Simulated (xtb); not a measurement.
# CHClFI (SMILES FC(Cl)I): levels of theory compared

Wanted: a comparison of 3 runs (GFN-FF, GFN2-xTB, GFN1-xTB) of CHClFI. 

The results are computed with xtb 6.7.1.

### 1 The system as given

CHClFI: 5 atoms, total charge 0, spin state singlet. SMILES: `FC(Cl)I`. The shape was relaxed beforehand at GFN2-xTB.

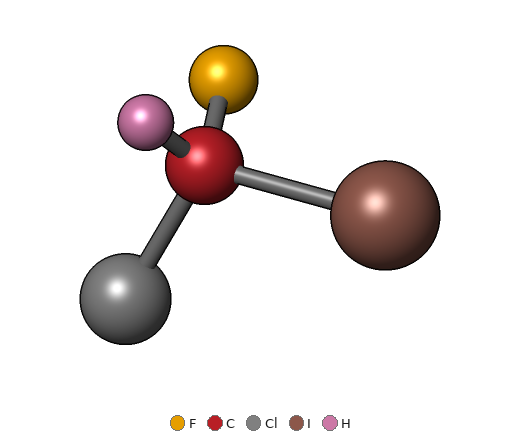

The structure, seen from a chosen angle (fluorine amber, carbon red, chlorine grey, iodine brown, hydrogen pink).

### 2 Energy and forces at GFN-FF (run 1)

start.xyz reads:

```xyz
5

F     -0.36635     0.10746     1.34471
C      0.10121     0.09667     0.09111
Cl     1.29942    -1.19072    -0.07716
I     -1.55395    -0.14785    -1.28281
H      0.56957     1.06075    -0.11734
```

Run with:

```console
$ xtb start.xyz --grad --gff > start.out 2> xtb.err
```

Output:

```text
* xtb version 6.7.1
[...]
         ::                     SUMMARY                     ::
         :::::::::::::::::::::::::::::::::::::::::::::::::::::
         :: total energy              -0.460464332080 Eh    ::
         :: gradient norm              0.016071504269 Eh/a0 ::
         ::.................................................::
         :: bond energy               -0.458154415544 Eh    ::
         :: angle energy               0.000110785134 Eh    ::
         :: torsion energy             0.000000000000 Eh    ::
         :: repulsion energy           0.020620999542 Eh    ::
         :: electrostat energy        -0.020662274935 Eh    ::
         :: dispersion energy         -0.002379413233 Eh    ::
         :: HB energy                 -0.000000013045 Eh    ::
         :: XB energy                  0.000000000000 Eh    ::
         :: bonded atm energy          0.000000000000 Eh    ::
         :: external energy            0.000000000000 Eh    ::
         :: add. restraining           0.000000000000 Eh    ::
         :: total charge              -0.000000000000 e     ::
[...]
molecular dipole:
                 x           y           z       tot (Debye)
 q only:       -0.222       0.223      -0.984       2.626
           -------------------------------------------------
          | TOTAL ENERGY               -0.460464332080 Eh   |
          | GRADIENT NORM               0.016071504269 Eh/α |
           -------------------------------------------------
########################################################################
[WARNING] Runtime exception occurred
-1- gfnff_setup: Could not read topology file.
########################################################################
[...]
```

Standard error:

```text
normal termination of xtb
```

It took 0.022 s on 1 thread of Intel Xeon 6975P-C (Granite Rapids), shared host.

### 3 Energy and gradient at GFN2-xTB (run 2)

geom.xyz reads:

```xyz
5

F     -0.366350     0.107460     1.344710
C      0.101210     0.096670     0.091110
Cl     1.299420    -1.190720    -0.077160
I     -1.553950    -0.147850    -1.282810
H      0.569570     1.060750    -0.117340
```

Run with:

```console
$ xtb geom.xyz --json -c 0 --gfn 2 --grad | tee run.log
```

Output:

```text
* xtb version 6.7.1
[...]
          :  # basis functions                  29          :
[...]
          :  # electrons                        26          :
[...]
          :  Hamiltonian                  GFN2-xTB          :
[...]
          :  net charge                          0          :
          :  unpaired electrons                  0          :
[...]
   *** convergence criteria satisfied after 14 iterations ***
[...]
         ::                     SUMMARY                     ::
         :::::::::::::::::::::::::::::::::::::::::::::::::::::
         :: total energy             -15.724018337290 Eh    ::
         :: gradient norm              0.000896266463 Eh/a0 ::
         :: HOMO-LUMO gap              4.165667833651 eV    ::
         ::.................................................::
         :: SCC energy               -15.761369079463 Eh    ::
         :: -> isotropic ES            0.017210951597 Eh    ::
         :: -> anisotropic ES          0.000930900277 Eh    ::
         :: -> anisotropic XC         -0.005302855343 Eh    ::
         :: -> dispersion             -0.003361299982 Eh    ::
         :: repulsion energy           0.037350742173 Eh    ::
         :: add. restraining           0.000000000000 Eh    ::
         :: total charge               0.000000000000 e     ::
         :::::::::::::::::::::::::::::::::::::::::::::::::::::
[...]
        13        2.0000           -0.4437449             -12.0749 (HOMO)
        14                         -0.2906594              -7.9092 (LUMO)
[...]
     #   Z          covCN         q      C6AA      α(0)
     1   9 F        0.915    -0.175    10.977     3.915
     2   6 C        3.551     0.245    17.629     6.137
     3  17 Cl       1.153    -0.118   102.859    15.516
     4  53 I        1.295    -0.047   375.422    33.448
     5   1 H        0.930     0.095     1.828     2.114
[...]
molecular dipole:
                 x           y           z       tot (Debye)
 q only:        0.120       0.479      -0.292
   full:        0.934       0.383       0.219       2.626
molecular quadrupole (traceless):
[...]
          | TOTAL ENERGY              -15.724018337290 Eh   |
          | GRADIENT NORM               0.000896266463 Eh/α |
          | HOMO-LUMO GAP               4.165667833651 eV   |
           -------------------------------------------------
[...]
```

Standard error:

```text
normal termination of xtb
```

Wall time 0.034 s (1 thread of Intel Xeon 6975P-C (Granite Rapids), shared host).

### 4 Energy and forces at GFN1-xTB (run 3)

start.xyz reads:

```xyz
5

F     -0.36635000     0.10746000     1.34471000
C      0.10121000     0.09667000     0.09111000
Cl     1.29942000    -1.19072000    -0.07716000
I     -1.55395000    -0.14785000    -1.28281000
H      0.56957000     1.06075000    -0.11734000
```

Run with:

```console
$ xtb start.xyz --grad --gfn 1 --json --uhf 0 -P 1 > xtb.out
```

Output:

```text
* xtb version 6.7.1
[...]
          :  # basis functions                  30          :
[...]
          :  # electrons                        26          :
[...]
          :  Hamiltonian                  GFN1-xTB          :
[...]
          :  net charge                          0          :
          :  unpaired electrons                  0          :
[...]
   *** convergence criteria satisfied after 10 iterations ***
[...]
         ::                     SUMMARY                     ::
         :::::::::::::::::::::::::::::::::::::::::::::::::::::
         :: total energy             -15.980899046560 Eh    ::
         :: gradient norm              0.012433205251 Eh/a0 ::
         :: HOMO-LUMO gap              4.420046773825 eV    ::
         ::.................................................::
         :: SCC energy               -16.017068566542 Eh    ::
         :: -> electrostatic           0.022252165435 Eh    ::
         :: repulsion energy           0.037844348834 Eh    ::
         :: dispersion energy         -0.001674828853 Eh    ::
         :: halogen bond corr.         0.000000000000 Eh    ::
         :: add. restraining           0.000000000000 Eh    ::
         :: total charge               0.000000000000 e     ::
         :::::::::::::::::::::::::::::::::::::::::::::::::::::
[...]
        13        2.0000           -0.4367724             -11.8852 (HOMO)
        14                         -0.2743386              -7.4651 (LUMO)
[...]
     #   Z sym  total        # sym  WBO       # sym  WBO       # sym  WBO
 ---------------------------------------------------------------------------
     1   9 F    1.073 --     2 C    0.960
     2   6 C    3.849 --     5 H    0.986     3 Cl   0.962     1 F    0.960
                             4 I    0.942
     3  17 Cl   1.065 --     2 C    0.962
     4  53 I    1.047 --     2 C    0.942
     5   1 H    1.036 --     2 C    0.986
 ---------------------------------------------------------------------------
[...]
          | TOTAL ENERGY              -15.980899046560 Eh   |
          | GRADIENT NORM               0.012433205251 Eh/α |
          | HOMO-LUMO GAP               4.420046773825 eV   |
           -------------------------------------------------
[...]
```

Standard error:

```text
normal termination of xtb
```

Wall time 0.026 s (1 thread of Intel Xeon 6975P-C (Granite Rapids), shared host).

### 5 The series

```tsv
run	level	energy (Eh)	dipole moment (D)	dispersion energy (kJ/mol)	largest force (eV/Å)	wall time
1	GFN-FF	-0.460464	2.63	-6.25	0.606	0.022 s
2	GFN2-xTB	-15.724018	2.63	-8.83	0.028	0.034 s
3	GFN1-xTB	-15.980899	1.73	-4.40	0.521	0.026 s
```

### 6 What came out

| quantity | value |
| --- | --- |
| run 3: total energy | -15.98090 Eh |
| run 3: dipole moment | 1.73 D |
| run 3: HOMO energy | -11.89 eV |
| run 3: LUMO energy | -7.47 eV |
| run 3: HOMO–LUMO gap | 4.42 eV |
| run 3: dispersion energy | -4.40 kJ/mol |
| run 3: largest force on an atom | 0.521 eV/Å |

In words: The dipole moment (its size) runs from 1.73 D (GFN1-xTB) to 2.63 D (GFN-FF). Force-field and semi-empirical energies have zeros of their own, so their totals don't compare. All runs together took 0.082 s, the longest 0.034 s.
